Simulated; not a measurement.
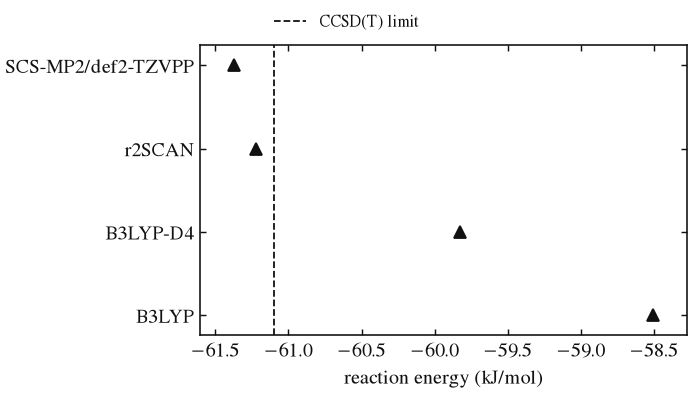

Electronic reaction energy of C₂H₈Si (CC[SiH3]) + C₂H₇BS (CCBS) → C₂H₉BSSi (CCBS[SiH3]) + C₂H₆ (CC) (SMILES in brackets) at several levels (functionals in def2-TZVPP unless a basis is named), isolated molecules at PBE0-D4 triple-zeta geometries, minima by their frequencies, no zero-point or thermal terms. The line is frozen-core CCSD(T) at the basis limit (MP2 extrapolated from triple and quadruple zeta, plus CCSD(T) less MP2 in a smaller set). No dispersion term is added to r2SCAN and B3LYP. The distance of SCS-MP2/def2-TZVPP to the limit includes basis error.

Question: What do zero-point energy and temperature add?

Answer: Zero-point change 5.5 kJ/mol; at 298.15 K and 1 bar the CCSD(T) limit plus thermal terms gives an enthalpy of reaction of −54.1 and a free energy of −51.4 kJ/mol (harmonic PBE0-D4 modes, ideal gas).

Question: Give the values.

Answer:
```tsv
level	kJ/mol	less CCSD(T) limit
SCS-MP2/def2-TZVPP	−61.4	−0.3
r2SCAN	−61.2	−0.1
B3LYP-D4	−59.8	1.3
B3LYP	−58.5	2.6
CCSD(T) limit	−61.1	0.0
```

Note: one conformer of each flexible molecule.
